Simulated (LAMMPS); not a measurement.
# From melt to solid: Na₂Ca₃Mg₂Al₄Fe₂Si₁₂O₃₈ glass

63 atoms are held at 3000 K as a melt and then, over the shaded 27 ps, cooled to 300 K at 100 K/ps at fixed volume, with Guillot and Sator's pair potential (2007) with the boron terms of Wang and co-workers (2018) in LAMMPS; after 10 ps more at zero pressure the cell has 2.78 g/cm³. Dots are single snapshots, and so few atoms make the temperature jump about.

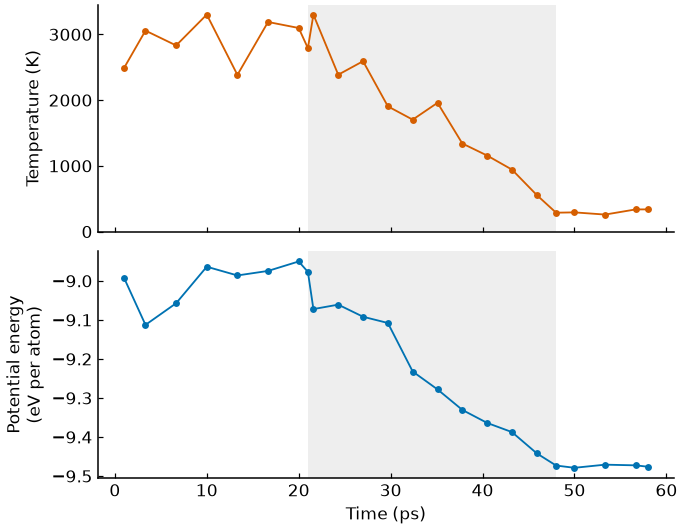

From the melt to the end the potential energy falls by 0.49 eV per atom. Atoms that swing about fixed places lose 3/2 k_B of it for each kelvin, 0.34 eV from the mean 2931 K of the melt to 311 K; the other 0.15 eV goes with the change of structure, and with the wider swings of a melt. 100 K/ps is 1 × 10¹⁴ K/s, far faster than a real melt is cooled.

Values given without a source come from calculations.

Measured cost: 15 s on 1 thread of Arm Neoverse V2, shared host (LAMMPS, preparing the cell, Na2Ca3Mg2Al4Fe2Si12O38, 63 atoms).
